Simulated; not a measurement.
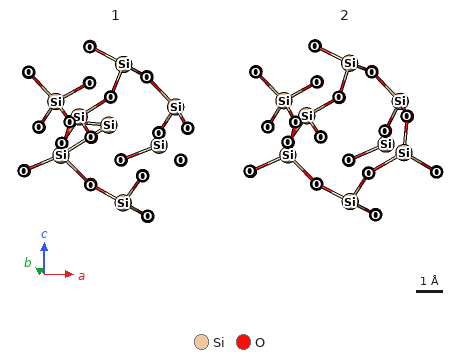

Two geometries of a defect cell of composition Si₂₄O₄₉, drawn at one scale. One is the start of a relaxation, the other its converged end. A ball-and-stick model of the atoms within 4.2 Å of the atom that moves most (axes of the cell of the calculation, reduced to other axes (origin shifted)), seen slightly off an axis. Lengths and directions refer to the drawn axes.

The calculation used DFT, PBEsol, PAW, plane waves. Settings: plane-wave cutoff 420 eV; k-point mesh 1 × 1 × 1; mesh shifted by (0.25, 0.25, 0.25); no spin polarisation; atoms relaxed in a fixed cell; force threshold 0.03 eV/Å; at most 80 steps.

Q: Which geometry has the lower energy?

A: Structure 2 is the relaxed one. After 43 geometry steps the energy has fallen by 22.826 eV per cell of the calculation. The largest force component goes from 4.9 to 0.013 eV/Å. The largest move is that of a Si atom, 3.33 Å along [3 −1 −1]. Largest moves by element: Si 3.33 Å, O 1.41 Å. The lattice vectors keep their values. Among the contacts that change: O–Si 1.680 → 5.098 Å, Si–Si 3.042 → 6.418 Å, Si–Si 2.224 → 4.819 Å, O–Si 3.663 → 1.659 Å. New bonds form: O–Si (2.82 → 1.62 Å), O–Si (3.23 → 1.61 Å), O–Si (3.66 → 1.66 Å). Bonds break: O–Si (1.68 → 5.10 Å), Si–Si (2.22 → 4.82 Å). Among the angles between lasting bonds that change: Si–O–Si 141.3° → 130.1°, Si–O–Si 140.0° → 146.2°, Si–O–Si 147.7° → 142.0°. The run took 78 s on 1 × NVIDIA H100 80GB HBM3 with 2 threads of AMD EPYC 7R13 Processor, peak memory 1.4 GiB.
